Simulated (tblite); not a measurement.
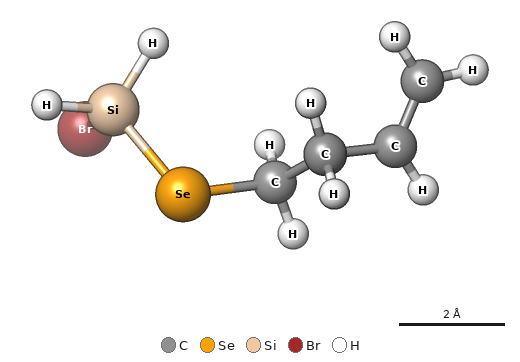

C$_{4}$H$_{9}$BrSeSi, before the relaxation. Style: ball-and-stick. Shown face on.

All numbers below come from tblite 0.8.0, GFN2-xTB geometry optimisation, gas phase.

```xyz
16

C    -2.3122    0.2755    1.6717
C    -2.0718   -0.4626    0.5735
C    -1.1496    0.1233   -0.4415
C     0.0272   -0.7805   -0.5937
Se    1.2620   -0.0856   -1.9023
Si    3.0774    0.6743   -0.7852
Br    4.3534   -0.9984    0.0314
H    -1.8734    1.2695    1.7912
H    -2.9638   -0.0731    2.4737
H    -2.5094   -1.4533    0.4695
H    -1.7629    0.1511   -1.3980
H    -0.8944    1.1280   -0.1042
H     0.5827   -0.8663    0.3773
H    -0.2815   -1.8193   -0.8944
H     2.5739    1.4478    0.3729
H     3.9347    1.4785   -1.6532
```

Question: Where does the relaxation end?

Answer: After 165 geometry steps the energy has fallen by 9.21 kcal/mol. The largest move after the best rigid fit is that of Br7, 2.53 Å. Largest moves by element: Br 2.53 Å, H 1.55 Å, Se 0.57 Å, C 0.55 Å, Si 0.45 Å. Near-neighbour distances that change, for instance: C4–Se5 1.929 → 1.980 Å, C3–H11 1.137 → 1.093 Å, Si6–Br7 2.257 → 2.223 Å, C3–C4 1.492 → 1.522 Å. Among the angles between lasting bonds that change: C4–Se5–Si6 107.4° → 100.1°, C3–C2–H10 122.8° → 115.5°, C1–C2–C3 116.8° → 123.6°. Among other motions, groups turn about C4–Se5 by about 45°, Se5–Si6 by about 40°. Cost: 2.5 s on 1 thread of Arm Neoverse N1, on a shared host.

Final geometry:

```xyz
16

C    -1.8798   -0.0112    1.8586
C    -1.9356   -0.2429    0.5610
C    -0.8721    0.1846   -0.4036
C    -0.0190   -1.0239   -0.7638
Se    1.3994   -0.6130   -2.0836
Si    2.6657    0.8279   -0.8713
Br    2.5993    0.3262    1.2929
H    -1.0581    0.5260    2.3034
H    -2.6501   -0.3494    2.5299
H    -2.7590   -0.7971    0.1303
H    -1.3253    0.5959   -1.3097
H    -0.2512    0.9565    0.0586
H     0.4675   -1.4398    0.1214
H    -0.6176   -1.8031   -1.2382
H     2.1775    2.2000   -0.9226
H     4.0507    0.6723   -1.2746
```

The end point in the same view:

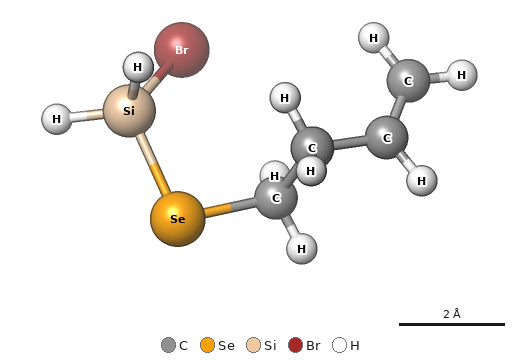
